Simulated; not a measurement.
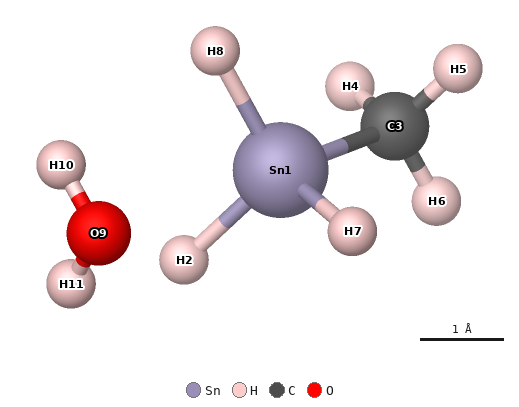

**Figure 1.** The structure as given in the input (ball-and-stick view, seen at a tilt; atoms are numbered from 1 in the order of the input). Sticks mark near contacts. Bond lengths as drawn: C–H 1.11 Å, C–Sn 2.18 Å, H–O 0.98 Å and H–Sn 1.72 to 1.74 Å.

Nudged elastic band, with input and output: CH8OSn

The run: nudged elastic band of CH8OSn. Method and program: RKS PBE-D4/def2-SVP.

It belongs to a series of runs on one base structure; here: band between the two ends. Figures and captions count atoms from 1; the log counts them from 0 in places.

### The program's output
```
Engine: dft, aarch64-unknown-linux-gnu
Functional definition: PBE
  parameter kappa = 0.804
  parameter beta = 0.06672455060314922
  exchange = pbe_x(kappa = kappa, mu = beta*pi^2/3)
  correlation = pbe_c(beta = beta)
1056 factors; their error is unknown
mean field evaluation 1: about -9026.8497 eV, gradient 7.2e1 eV
mean field evaluation 2: about -8996.5259 eV, gradient 1.3e2 eV
mean field evaluation 4: about -9038.0181 eV, gradient 1.1e1 eV
mean field evaluation 8: about -9038.3012 eV, gradient 1.2e-1 eV
mean field evaluation 16: about -9038.2791 eV, gradient 6.7e-5 eV
mean field -9038.27913872 eV, -332.1506319822 hartree, gradient 6.7e-5 eV, S^2 0.000000; 0 other end points of the search recorded, 0 dependent functions left out
the calculation of the forces begins
reference -9038.27918067 eV, -332.1506335240 hartree; 22, 22 occupied and 72, 72 virtual orbitals, 1056 factors
1056 factors; their error is unknown
mean field evaluation 32: about -9038.1489 eV, gradient 4.5e-5 eV
mean field -9038.14892737 eV, -332.1458468036 hartree, gradient 4.5e-5 eV, S^2 0.000000; 0 other end points of the search recorded, 0 dependent functions left out
[... from here on the field's lines of each further geometry are left out, up to the last ...]
NEB iter   1: max|band force component| = 8.621e0 eV/Å  barrier→ = 3.2473 eV  barrier← = 3.1229 eV  Δτ_max = 0.2000 Å  (182 SCF iters)
NEB iter   2: max|band force component| = 2.140e0 eV/Å  barrier→ = 2.3537 eV  barrier← = 2.2293 eV  Δτ_max = 0.2000 Å  (166 SCF iters)
NEB iter   3: max|band force component| = 3.286e0 eV/Å  barrier→ = 1.8442 eV  barrier← = 1.7198 eV  Δτ_max = 0.1001 Å  (146 SCF iters)
NEB iter   4: max|band force component| = 1.010e0 eV/Å  barrier→ = 1.4949 eV  barrier← = 1.3706 eV  Δτ_max = 0.1998 Å  (135 SCF iters)
NEB iter   5: max|band force component| = 1.270e0 eV/Å  barrier→ = 1.2183 eV  barrier← = 1.0940 eV  Δτ_max = 0.1040 Å  (141 SCF iters)
NEB iter   6: max|band force component| = 6.847e-1 eV/Å  barrier→ = 1.2642 eV  barrier← = 1.1399 eV  Δτ_max = 0.2000 Å  (139 SCF iters)
NEB iter   7: max|band force component| = 8.945e-1 eV/Å  barrier→ = 1.0966 eV  barrier← = 0.9722 eV  CI = image 2  Δτ_max = 0.2000 Å  (140 SCF iters)
NEB iter   8: max|band force component| = 7.173e-1 eV/Å  barrier→ = 1.4072 eV  barrier← = 1.2828 eV  CI = image 2  Δτ_max = 0.1003 Å  (142 SCF iters)
NEB iter   9: max|band force component| = 7.544e-1 eV/Å  barrier→ = 1.3679 eV  barrier← = 1.2436 eV  CI = image 2  Δτ_max = 0.1003 Å  (137 SCF iters)
NEB iter  10: max|band force component| = 3.857e-1 eV/Å  barrier→ = 1.3589 eV  barrier← = 1.2346 eV  CI = image 2  Δτ_max = 0.1003 Å  (134 SCF iters)
NEB iter  11: max|band force component| = 4.131e-1 eV/Å  barrier→ = 1.3851 eV  barrier← = 1.2607 eV  CI = image 2  Δτ_max = 0.1004 Å  (136 SCF iters)
NEB iter  12: max|band force component| = 2.194e-1 eV/Å  barrier→ = 1.3629 eV  barrier← = 1.2385 eV  CI = image 2  Δτ_max = 0.0998 Å  (132 SCF iters)
NEB iter  13: max|band force component| = 1.949e-1 eV/Å  barrier→ = 1.3447 eV  barrier← = 1.2203 eV  CI = image 2  Δτ_max = 0.0995 Å  (130 SCF iters)
NEB iter  14: max|band force component| = 1.698e-1 eV/Å  barrier→ = 1.3283 eV  barrier← = 1.2039 eV  CI = image 2  Δτ_max = 0.2000 Å  (130 SCF iters)
NEB iter  15: max|band force component| = 1.506e-1 eV/Å  barrier→ = 1.2968 eV  barrier← = 1.1724 eV  CI = image 2  Δτ_max = 0.1990 Å  (135 SCF iters)
NEB iter  16: max|band force component| = 2.017e-1 eV/Å  barrier→ = 1.2773 eV  barrier← = 1.1530 eV  CI = image 2  Δτ_max = 0.1011 Å  (133 SCF iters)
NEB iter  17: max|band force component| = 1.933e-1 eV/Å  barrier→ = 1.2687 eV  barrier← = 1.1444 eV  CI = image 2  Δτ_max = 0.0997 Å  (136 SCF iters)
NEB iter  18: max|band force component| = 1.678e-1 eV/Å  barrier→ = 1.2624 eV  barrier← = 1.1380 eV  CI = image 2  Δτ_max = 0.0698 Å  (134 SCF iters)
NEB iter  19: max|band force component| = 1.413e-1 eV/Å  barrier→ = 1.2587 eV  barrier← = 1.1343 eV  CI = image 2  Δτ_max = 0.0768 Å  (136 SCF iters)
NEB iter  20: max|band force component| = 1.191e-1 eV/Å  barrier→ = 1.2561 eV  barrier← = 1.1318 eV  CI = image 2  Δτ_max = 0.0991 Å  (135 SCF iters)
NEB iter  21: max|band force component| = 1.142e-1 eV/Å  barrier→ = 1.2553 eV  barrier← = 1.1309 eV  CI = image 2  Δτ_max = 0.0863 Å  (136 SCF iters)
NEB iter  22: max|band force component| = 1.545e-1 eV/Å  barrier→ = 1.2547 eV  barrier← = 1.1303 eV  CI = image 2  Δτ_max = 0.0426 Å  (136 SCF iters)
NEB iter  23: max|band force component| = 8.551e-2 eV/Å  barrier→ = 1.2540 eV  barrier← = 1.1297 eV  CI = image 2  Δτ_max = 0.0425 Å  (140 SCF iters)
NEB iter  24: max|band force component| = 8.525e-2 eV/Å  barrier→ = 1.2532 eV  barrier← = 1.1289 eV  CI = image 2  Δτ_max = 0.0425 Å  (135 SCF iters)
NEB iter  25: max|band force component| = 1.037e-1 eV/Å  barrier→ = 1.2531 eV  barrier← = 1.1288 eV  CI = image 2  Δτ_max = 0.0425 Å  (138 SCF iters)
NEB iter  26: max|band force component| = 5.886e-2 eV/Å  barrier→ = 1.2521 eV  barrier← = 1.1277 eV  CI = image 2  Δτ_max = 0.0425 Å  (138 SCF iters)
NEB iter  27: max|band force component| = 5.382e-2 eV/Å  barrier→ = 1.2516 eV  barrier← = 1.1272 eV  CI = image 2  Δτ_max = 0.0425 Å  (140 SCF iters)
the calculation of the forces begins
reference -9038.13321481 eV, -332.1452693775 hartree; 22, 22 occupied and 72, 72 virtual orbitals, 1056 factors
1056 factors; their error is unknown
mean field evaluation 1152: about -9033.9240 eV, gradient 3.6e1 eV
mean field -9036.99670193 eV, -332.1035032997 hartree, gradient 2.0e-5 eV, S^2 0.000000; 1 other end points of the search recorded, 0 dependent functions left out
the calculation of the forces begins
reference -9036.99674422 eV, -332.1035048536 hartree; 22, 22 occupied and 72, 72 virtual orbitals, 1056 factors
NEB iter  28: max|band force component| = 4.864e-2 eV/Å  barrier→ = 1.2515 eV  barrier← = 1.1271 eV  CI = image 2  Δτ_max = 0.0000 Å  (259 SCF iters)
```

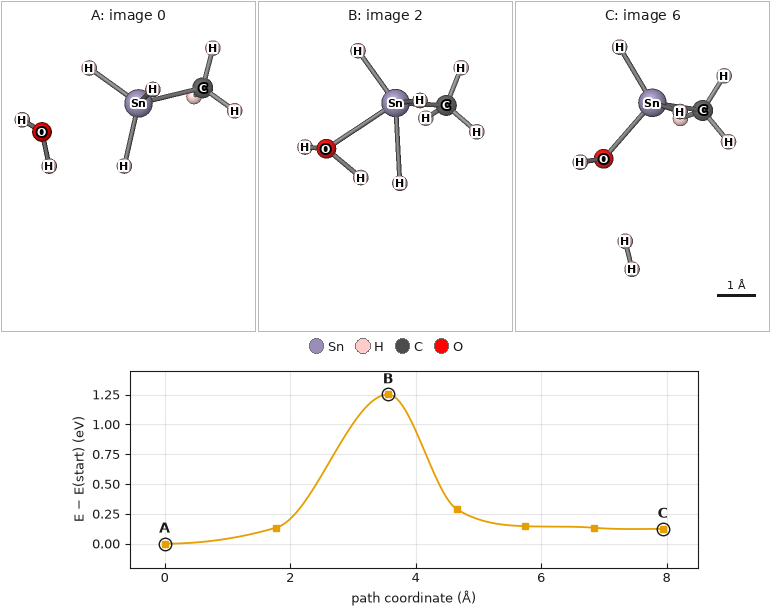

**Figure 2.** Images of the last band (counted from 0; ball-and-stick, seen at a tilt) above the energy along the path; the line is a cubic interpolation that uses the forces. The highest image is number 2, 1.251 eV above the start and 1.127 eV above the end (the climbing image); the end lies 0.124 eV above the start. The path is 7.94 Å long. The band converged in 28 iterations.

```
Total energy: -9037.18397984 eV, -332.1103856357 hartree
Atom 0 at    -0.300212     0.343845    -0.486648 Å, force     0.021745     0.008345    -0.020716 eV/Å
Atom 1 at    -0.110631     0.720355     1.635992 Å, force    -0.003296     0.000235    -0.000678 eV/Å
Atom 2 at     1.800826    -0.194912    -0.445617 Å, force     0.000010    -0.008284     0.013257 eV/Å
Atom 3 at     1.905947    -1.186375     0.036048 Å, force    -0.003782     0.006064    -0.006449 eV/Å
Atom 4 at     2.185876    -0.251698    -1.482355 Å, force     0.004487     0.000465    -0.000867 eV/Å
Atom 5 at     2.365654     0.554101     0.139201 Å, force    -0.000621     0.001011    -0.007239 eV/Å
Atom 6 at    -0.722051     1.993981    -0.767468 Å, force    -0.000481     0.001119     0.002248 eV/Å
Atom 7 at    -1.033775    -0.635875    -1.738928 Å, force     0.000047     0.001896     0.000045 eV/Å
Atom 8 at    -1.769009    -0.525437     0.949884 Å, force    -0.047919    -0.029998    -0.002175 eV/Å
Atom 9 at    -1.762578    -1.502190     1.039724 Å, force     0.005062     0.004584     0.003354 eV/Å
Atom 10 at    -0.939647     0.054506     1.611568 Å, force     0.024748     0.014563     0.019219 eV/Å
Dipole moment:     0.219953    -0.328322    -0.125684 e Å
this run last wrote the band of iteration 28 to [file]
```

### The last band as extended XYZ (Å, eV, eV/Å)
```
11
Properties=species:S:1:pos:R:3:forces:R:3 image=0 energy=-9038.43541
Sn    0.2085    0.0889   -0.0924   -0.0004   0.0011  -0.0025
H     0.2250   -0.2210    1.6152    0.0013   0.0010   0.0014
C     2.2669   -0.0067   -0.7982   -0.0042   0.0001   0.0017
H     2.6935   -1.0072   -0.5924    0.0004  -0.0014   0.0006
H     2.3003    0.1818   -1.8886   -0.0002  -0.0004  -0.0017
H     2.8781    0.7588   -0.2827    0.0012   0.0008   0.0002
H    -0.4357    1.6509   -0.4292    0.0003  -0.0007   0.0006
H    -0.6927   -1.1546   -0.8936    0.0010   0.0004   0.0014
O    -2.7314    0.0321    1.0932    0.0013  -0.0001   0.0024
H    -2.7952   -0.8956    0.7975   -0.0015  -0.0014  -0.0054
H    -2.2969   -0.0571    1.9625    0.0007   0.0007   0.0014
11
Properties=species:S:1:pos:R:3:forces:R:3 image=1 energy=-9038.30005
Sn    0.0500    0.4441   -0.3296    0.0337   0.0087   0.0128
H    -0.0805    0.3863    1.4074    0.0029  -0.0304  -0.0272
C     2.1199   -0.1066   -0.6488    0.0344   0.0164  -0.0183
H     2.2473   -1.1317   -0.2484    0.0441   0.0127  -0.0284
H     2.3891   -0.0985   -1.7207    0.0262   0.0172  -0.0267
H     2.7797    0.5816   -0.0883    0.0482   0.0110  -0.0308
H    -0.3718    2.0434   -0.8221    0.0315  -0.0017  -0.0157
H    -0.9344   -0.6929   -1.1791    0.0125  -0.0198   0.0651
O    -2.5535   -0.4931    1.3163   -0.0941   0.0067   0.0462
H    -2.2782   -1.3852    1.0319   -0.0483   0.0057   0.0062
H    -1.7474   -0.1770    1.7727   -0.0910  -0.0265   0.0167
11
Properties=species:S:1:pos:R:3:forces:R:3 image=2 energy=-9037.18394
Sn   -0.3002    0.3438   -0.4866    0.0217   0.0083  -0.0207
H    -0.1106    0.7204    1.6360   -0.0033   0.0002  -0.0007
C     1.8008   -0.1949   -0.4456    0.0000  -0.0083   0.0133
H     1.9059   -1.1864    0.0360   -0.0038   0.0061  -0.0064
H     2.1859   -0.2517   -1.4824    0.0045   0.0005  -0.0009
H     2.3657    0.5541    0.1392   -0.0006   0.0010  -0.0072
H    -0.7221    1.9940   -0.7675   -0.0005   0.0011   0.0022
H    -1.0338   -0.6359   -1.7389    0.0000   0.0019   0.0000
O    -1.7690   -0.5254    0.9499   -0.0479  -0.0300  -0.0022
H    -1.7626   -1.5022    1.0397    0.0051   0.0046   0.0034
H    -0.9396    0.0545    1.6116    0.0247   0.0146   0.0192
11
Properties=species:S:1:pos:R:3:forces:R:3 image=3 energy=-9038.14704
Sn   -0.4476    0.1809   -0.6995   -0.0500  -0.0643  -0.0855
H     0.0340    0.8366    2.1715    0.0531   0.0600   0.1868
C     1.6719   -0.2463   -0.4295   -0.0464  -0.0169   0.0046
H     1.8215   -1.2415    0.0302   -0.0264  -0.0133   0.0110
H     2.1393   -0.2437   -1.4348   -0.0171  -0.0070   0.0197
H     2.1591    0.5225    0.1999   -0.0780  -0.0034   0.0173
H    -0.7839    1.8742   -0.6686   -0.0304  -0.0539   0.0150
H    -1.0123   -0.5811   -2.1469    0.0098  -0.0028  -0.1427
O    -1.7236   -0.5610    0.7126    0.0163  -0.0107  -0.0788
H    -1.6784   -1.5345    0.7706    0.0344  -0.0097  -0.0823
H    -0.5596    0.3642    1.9859    0.1347   0.1221   0.1349
11
Properties=species:S:1:pos:R:3:forces:R:3 image=4 energy=-9038.28898
Sn   -0.4630    0.1813   -0.9544   -0.0027  -0.0014  -0.0039
H     0.0302    0.5780    2.8954    0.0012  -0.0036   0.0177
C     1.6163   -0.2052   -0.4777   -0.0004   0.0020  -0.0035
H     1.7391   -1.2568   -0.1548   -0.0036  -0.0021  -0.0039
H     2.2426   -0.0262   -1.3732    0.0022   0.0041   0.0003
H     1.9381    0.4665    0.3401   -0.0075  -0.0041   0.0038
H    -0.8535    1.8598   -1.0233   -0.0025  -0.0011  -0.0120
H    -0.9581   -0.6656   -2.3891    0.0009  -0.0049  -0.0071
O    -1.6426   -0.4448    0.5745    0.0054   0.0008  -0.0050
H    -1.5656   -1.4121    0.6842    0.0024   0.0086  -0.0005
H    -0.4630    0.2955    2.3697    0.0046   0.0016   0.0142
11
Properties=species:S:1:pos:R:3:forces:R:3 image=5 energy=-9038.30199
Sn   -0.3816    0.1318   -0.9844    0.0016  -0.0080   0.0042
H    -0.0869    0.4703    3.0410   -0.0127   0.0086   0.0073
C     1.6900   -0.1601   -0.4761   -0.0002  -0.0025  -0.0030
H     1.8140   -1.2116   -0.1541    0.0051   0.0023  -0.0050
H     2.3449    0.0430   -1.3440    0.0068   0.0065  -0.0043
H     1.9588    0.5102    0.3616    0.0028   0.0040  -0.0032
H    -0.8864    1.7948   -0.9951   -0.0050  -0.0055   0.0002
H    -0.8547   -0.6557   -2.4601    0.0017  -0.0032  -0.0003
O    -1.2724   -0.8344    0.5583    0.0289  -0.0252   0.0054
H    -2.2440   -0.8305    0.4782   -0.0397   0.0362  -0.0078
H    -0.4613    0.1125    2.4660    0.0107  -0.0132   0.0064
11
Properties=species:S:1:pos:R:3:forces:R:3 image=6 energy=-9038.31106
Sn   -0.2959    0.1411   -1.0357   -0.0261   0.0043  -0.0208
H    -0.6980    0.2072    3.4801   -0.0031  -0.0071  -0.0191
C     1.8022   -0.1364   -0.6367    0.0247  -0.0089  -0.0013
H     1.9456   -1.1575   -0.2333   -0.0027   0.0214  -0.0057
H     2.3933   -0.0202   -1.5658   -0.0144   0.0009   0.0199
H     2.1398    0.6042    0.1129   -0.0049  -0.0132  -0.0107
H    -0.7895    1.8068   -1.1172    0.0081  -0.0107   0.0118
H    -0.8421   -0.7146   -2.4484    0.0095  -0.0019   0.0166
O    -1.1440   -0.7263    0.5899   -0.0212   0.0107  -0.0097
H    -2.1107   -0.5873    0.5924    0.0273  -0.0019   0.0008
H    -0.7801   -0.0467    2.7533    0.0029   0.0065   0.0182
```

The run was set up as follows.

### Input
```yaml
crystal:
  periodic: [false, false, false]
  atoms:
    - { symbol: Sn, position_ang: [0.208494, 0.088918, -0.092403] }
    - { symbol: H, position_ang: [0.225035, -0.221003, 1.615243] }
    - { symbol: C, position_ang: [2.266897, -0.00675, -0.798214] }
    - { symbol: H, position_ang: [2.693511, -1.007222, -0.592448] }
    - { symbol: H, position_ang: [2.300259, 0.181833, -1.888553] }
    - { symbol: H, position_ang: [2.878133, 0.758825, -0.282672] }
    - { symbol: H, position_ang: [-0.435734, 1.650939, -0.429194] }
    - { symbol: H, position_ang: [-0.692714, -1.154633, -0.893608] }
    - { symbol: O, position_ang: [-2.731436, 0.032135, 1.093243] }
    - { symbol: H, position_ang: [-2.795187, -0.895621, 0.797516] }
    - { symbol: H, position_ang: [-2.296858, -0.057121, 1.962491] }
basis:
  gaussian: { orbitals: def2-SVP }
hamiltonian:
  xc: pbe
  dispersion: d4
neb:
  order_check: false
  images: 5
  f_tol: 0.05
  max_iterations: 60
  final_atoms:
    - { symbol: Sn, position_ang: [-0.29593531, 0.14108595, -1.0357401] }
    - { symbol: H, position_ang: [-0.69802389, 0.20719732, 3.48012149] }
    - { symbol: C, position_ang: [1.80217695, -0.13640423, -0.63673875] }
    - { symbol: H, position_ang: [1.94555205, -1.15747432, -0.23325654] }
    - { symbol: H, position_ang: [2.39327721, -0.0202389, -1.56583478] }
    - { symbol: H, position_ang: [2.13977871, 0.60423942, 0.11289532] }
    - { symbol: H, position_ang: [-0.78949157, 1.80677788, -1.11720343] }
    - { symbol: H, position_ang: [-0.8421224, -0.71454983, -2.44843576] }
    - { symbol: O, position_ang: [-1.14395376, -0.7263261, 0.58988927] }
    - { symbol: H, position_ang: [-2.11071385, -0.58734853, 0.59238772] }
    - { symbol: H, position_ang: [-0.78014415, -0.04665867, 2.75331656] }
  initial_path:
    images:
      - { positions_ang: [[0.208494, 0.088918, -0.092403], [0.225035, -0.221003, 1.615243], [2.266897, -0.00675, -0.798214], [2.693511, -1.007222, -0.592448], [2.300259, 0.181833, -1.888553], [2.878133, 0.758825, -0.282672], [-0.435734, 1.650939, -0.429194], [-0.692714, -1.154633, -0.893608], [-2.731436, 0.032135, 1.093243], [-2.795187, -0.895621, 0.797516], [-2.296858, -0.057121, 1.962491]] }
      - { positions_ang: [[0.13907202, 0.05935518, -0.06175342], [0.14736567, -0.14875262, 1.77333695], [2.18807172, -0.00452608, -0.76830788], [2.58823355, -1.02028694, -0.67412463], [2.22794699, 0.29774446, -1.81985604], [2.81209028, 0.67803495, -0.17889193], [-0.56239368, 1.57463035, -0.47946705], [-0.73456618, -1.24228175, -0.79110932], [-2.53670759, 0.02164042, 0.96340437], [-2.76034858, -0.8061895, 0.57465816], [-1.88836419, -0.03906847, 1.95351178]] }
      - { positions_ang: [[0.06965003, 0.02979237, -0.03110384], [0.06969634, -0.07650225, 1.9314309], [2.10924644, -0.00230217, -0.73840176], [2.48295609, -1.03335188, -0.75580126], [2.15563498, 0.41365593, -1.75115908], [2.74604756, 0.59724489, -0.07511185], [-0.68905335, 1.4983217, -0.52974009], [-0.77641836, -1.3299305, -0.68861063], [-2.34197918, 0.01114585, 0.83356574], [-2.72551017, -0.71675799, 0.35180032], [-1.47987037, -0.02101594, 1.94453256]] }
      - { positions_ang: [[0.00022805, 0.00022955, -0.00045426], [-0.00797299, -0.00425187, 2.08952485], [2.03042116, -7.825e-05, -0.70849564], [2.37767864, -1.04641683, -0.83747789], [2.08332297, 0.52956739, -1.68246212], [2.68000483, 0.51645484, 0.02866822], [-0.81571303, 1.42201305, -0.58001314], [-0.81827054, -1.41757925, -0.58611195], [-2.14725077, 0.00065127, 0.70372711], [-2.69067175, -0.62732649, 0.12894248], [-1.07137656, -0.00296341, 1.93555334]] }
      - { positions_ang: [[-0.09849307, 0.04718168, -0.34554954], [-0.23798996, 0.06623119, 2.55305706], [1.95433976, -0.04552024, -0.68457668], [2.23363644, -1.08343599, -0.63607077], [2.18664105, 0.34629863, -1.64358634], [2.49992946, 0.54571636, 0.05674392], [-0.80697254, 1.55026799, -0.75907657], [-0.82622116, -1.18323611, -1.20688655], [-1.81281843, -0.24167452, 0.66578116], [-2.49735245, -0.6140005, 0.28342423], [-0.97429909, -0.0175285, 2.20814108]] }
      - { positions_ang: [[-0.19721419, 0.09413382, -0.69064482], [-0.46800693, 0.13671426, 3.01658927], [1.87825835, -0.09096224, -0.66065771], [2.08959424, -1.12045516, -0.43466365], [2.28995913, 0.16302986, -1.60471056], [2.31985408, 0.57497789, 0.08481962], [-0.79823206, 1.67852294, -0.93814], [-0.83417178, -0.94889297, -1.82766116], [-1.47838609, -0.48400031, 0.62783522], [-2.30403315, -0.60067451, 0.43790597], [-0.87722162, -0.03209358, 2.48072882]] }
      - { positions_ang: [[-0.29593531, 0.14108595, -1.0357401], [-0.69802389, 0.20719732, 3.48012149], [1.80217695, -0.13640423, -0.63673875], [1.94555205, -1.15747432, -0.23325654], [2.39327721, -0.0202389, -1.56583478], [2.13977871, 0.60423942, 0.11289532], [-0.78949157, 1.80677788, -1.11720343], [-0.8421224, -0.71454983, -2.44843576], [-1.14395376, -0.7263261, 0.58988927], [-2.11071385, -0.58734853, 0.59238772], [-0.78014415, -0.04665867, 2.75331656]] }
```

Command:
```bash
dft run input.yaml --threads 2 --pin off --max-ram 3072MiB --backend cpu --events-out ev --progress --plain --runs-dir out
```

### Key numbers

| quantity | value |
| --- | --- |
| outcome | converged |
| highest image above the start | 1.252 eV |
| highest image above the end | 1.127 eV |
| hardware | 2 threads of Arm Neoverse V1, 24 GiB of memory available, shared host |
| wall time | 3.5 min (CPU time 6.7 min) |
| peak memory | 0.13 GiB |

### Remarks

Whether the highest image is a saddle point, and of what order, was not checked.
